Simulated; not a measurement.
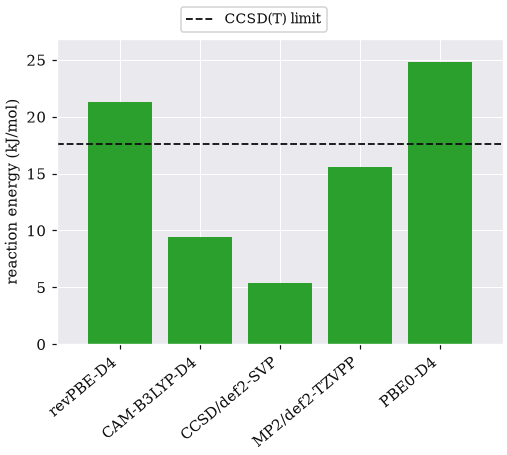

Electronic reaction energy of MgNH₃S ([NH2][Mg][SH]) + H₂O (O) → MgNH₃O ([NH2][Mg][OH]) + H₂S (S) (SMILES in brackets) at several levels (functionals in def2-TZVPP unless a basis is named), isolated molecules at PBE0-D4 triple-zeta geometries, minima by their frequencies, no zero-point or thermal terms. The line is frozen-core CCSD(T) at the basis limit (MP2 extrapolated from triple and quadruple zeta, plus CCSD(T) less MP2 in a smaller set). The distance of CCSD/def2-SVP and MP2/def2-TZVPP to the limit includes basis error.

What range do the values span, the line included?

Answer. From 5.4 kJ/mol (CCSD/def2-SVP) to 24.8 kJ/mol (PBE0-D4).

What do zero-point energy and temperature add?

Answer. Zero-point change −8.3 kJ/mol; at 298.15 K and 1 bar the CCSD(T) limit plus thermal terms gives an enthalpy of reaction of 9.7 and a free energy of 7.2 kJ/mol (harmonic PBE0-D4 modes, ideal gas).

Note: outer-core shells are correlated without core-valence functions, which makes the correlated values less sure.
